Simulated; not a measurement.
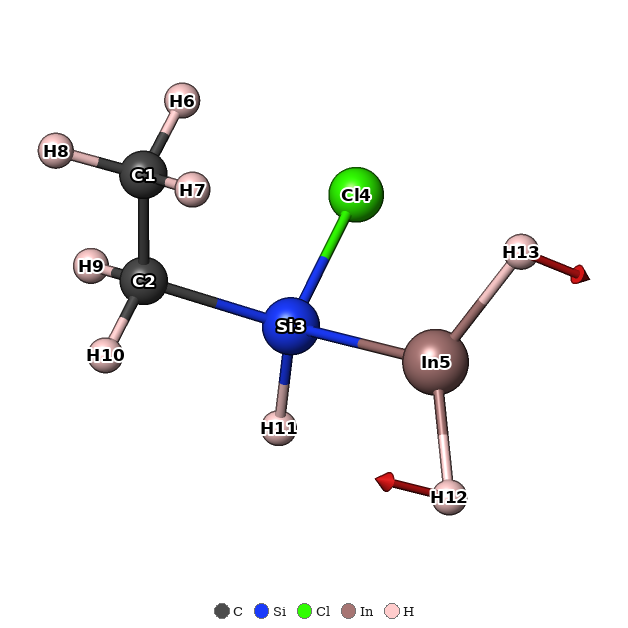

The arrows show one normal mode. Harmonic vibrations computed with RKS PBE0-D4/def2-TZVP, core potentials on In at a stationary point of the same level. It is a saddle point of order 1.

Describe the motion.

Answer. A torsion or out-of-plane motion in which bond lengths and bond angles hardly change.

At what wavenumber does it lie?

Answer. 46i cm⁻¹; it is mode 1 of 33 counted from the lowest.

Timing: the PBE0-D4/def2-TZVP vibrational analysis behind this took 1.9 min of wall time on one NVIDIA H100 GPU, with 2 threads of AMD EPYC 7R13. Shared host and GPU; development build.
